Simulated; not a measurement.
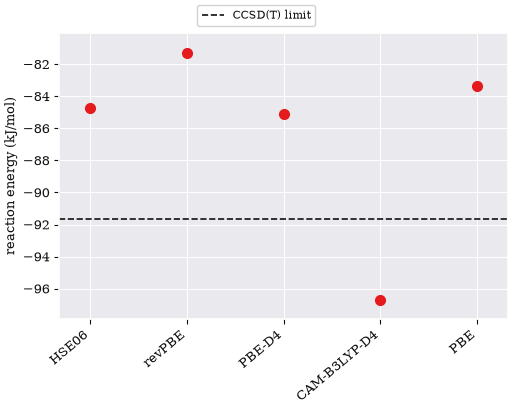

Electronic reaction energy of CH₃AlCl₂ (Cl[CH2][AlH][Cl]) + C₂H₇N (CNC) → C₂H₇AlClN (C[N](C)[AlH][Cl]) + CH₃Cl (CCl) (SMILES in brackets) at several levels (functionals in def2-TZVPP unless a basis is named), isolated molecules at PBE0-D4 triple-zeta geometries, minima by their frequencies, no zero-point or thermal terms. The line is frozen-core CCSD(T) at the basis limit (MP2 extrapolated from triple and quadruple zeta, plus CCSD(T) less MP2 in a smaller set). No dispersion term is added to HSE06, revPBE and PBE.

Which level comes closest to the line (CCSD(T) limit), and which misses most?

Closest CAM-B3LYP-D4 (−96.7 kJ/mol), against −91.7 kJ/mol; farthest revPBE (−81.3 kJ/mol).

Give the values.

| level | kJ/mol | less CCSD(T) limit |
| --- | --- | --- |
| HSE06 | −84.7 | 6.9 |
| revPBE | −81.3 | 10.4 |
| PBE-D4 | −85.1 | 6.6 |
| CAM-B3LYP-D4 | −96.7 | −5.0 |
| PBE | −83.4 | 8.3 |
| CCSD(T) limit | −91.7 | 0.0 |

Caveats: one conformer of each flexible molecule.
